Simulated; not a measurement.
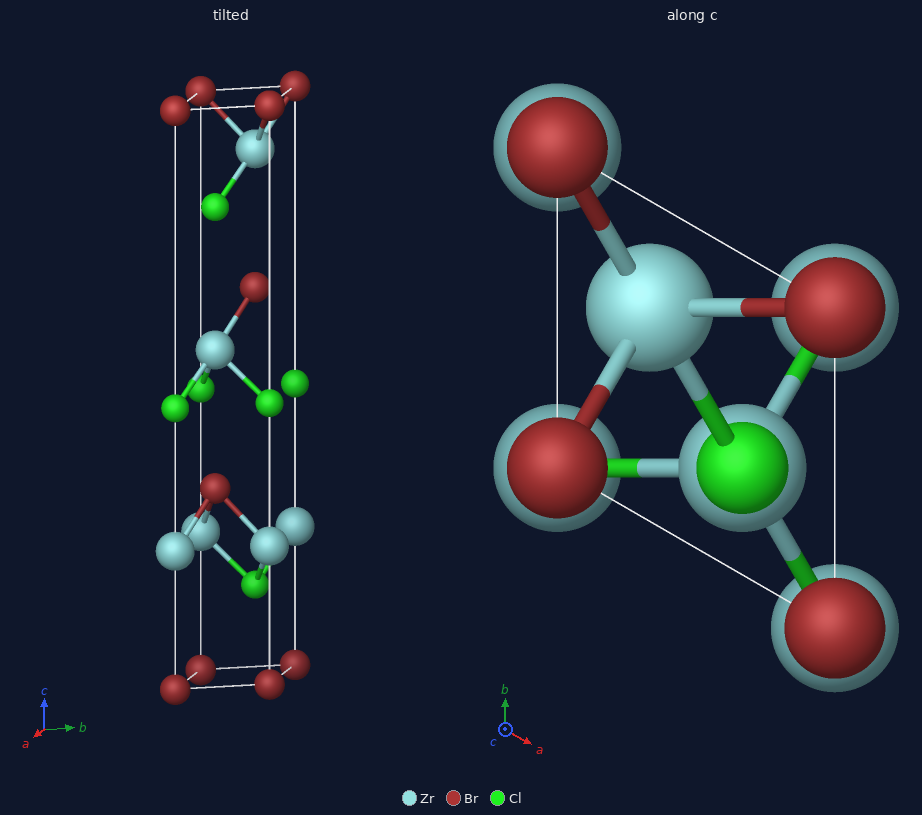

Shown here is a ball-and-stick view of the crystal, taken slightly off an axis and along the c axis. The parallelepiped is the conventional unit cell. Cell: a = 3.38 Å, b = 3.38 Å, c = 20.49 Å, α = 90.00°, β = 90.00°, γ = 120.00°.

Starting structure: a structure type filled with these elements by a generator (whether the compound takes this form wasn't checked). Earlier steps of the study, as a rule a relaxation of our own, may have changed the cell and positions, so they can lie some per cent off the listed ones. The program was used for an electronic-structure calculation on it.

What can be read from this drawing?

Composition: ZrBrCl. The lattice is rhombohedral (trigonal R) and the space group R3m (No. 160). The cell comprises 3 formula units: 3 Zr, 3 Br, 3 Cl. Zr is coordinated by three Br and three Cl in a distorted octahedral arrangement (about 2.7 Å to Br, 2.6 Å to Cl). Br is coordinated by three Zr in a trigonal pyramidal arrangement at about 2.7 Å. Each Cl atom is coordinated by three Zr in a trigonal pyramidal arrangement at about 2.6 Å. Not all metal-metal contacts are counted. The bonds build ZrBrCl layers parallel to (001).

Setup: DFT PBEsol, scalar-relativistic, plane waves, PAW; a 420 eV plane-wave basis, k-points about 0.12 Å⁻¹ apart, Gaussian smearing of 0.1 eV, no spin polarisation.

Is it conducting or gapped at this level?

A metal: bands cross the Fermi level.

How charged are the atoms, by the Bader scheme?

Zr +1.39 e; Br -0.65 e; Cl -0.73 e.

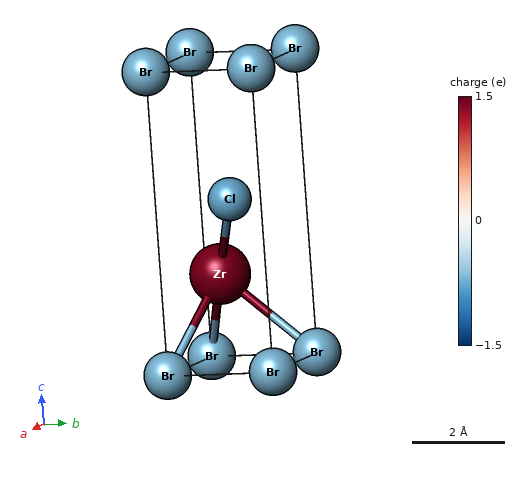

The atoms coloured by those charges. The run's cell of 3 atoms is drawn in a reduced setting, so axes and origin can differ from the first picture.

Is the structure in equilibrium?

No. The largest force is 0.25 eV/Å, on Br and Cl. The pressure is -1.2 GPa, so the cell would contract.

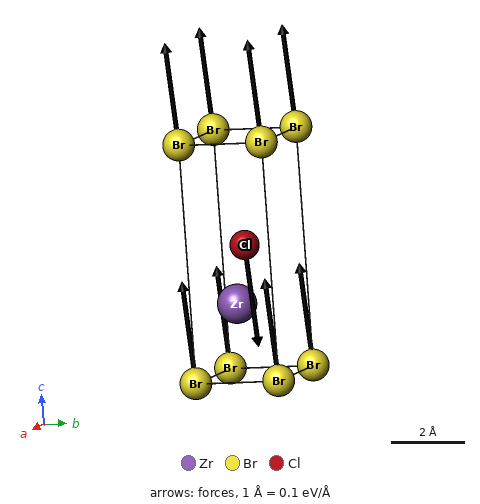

The forces as arrows. The run's cell of 3 atoms is drawn in a reduced setting, so axes and origin can differ from the first picture.

Time and hardware: the PBEsol single point behind this (3 atoms in its input) needed 6.9 min of wall time on one thread of Intel Xeon at 2.5 GHz (Skylake/Cascade Lake), with a peak memory of 1.1 GiB. Command: `dft run input.yaml --threads 1 --pin off --max-ram 2560MiB --backend cpu --events-out ev --progress --plain --runs-dir out`. The host was shared, and the program was a development build.
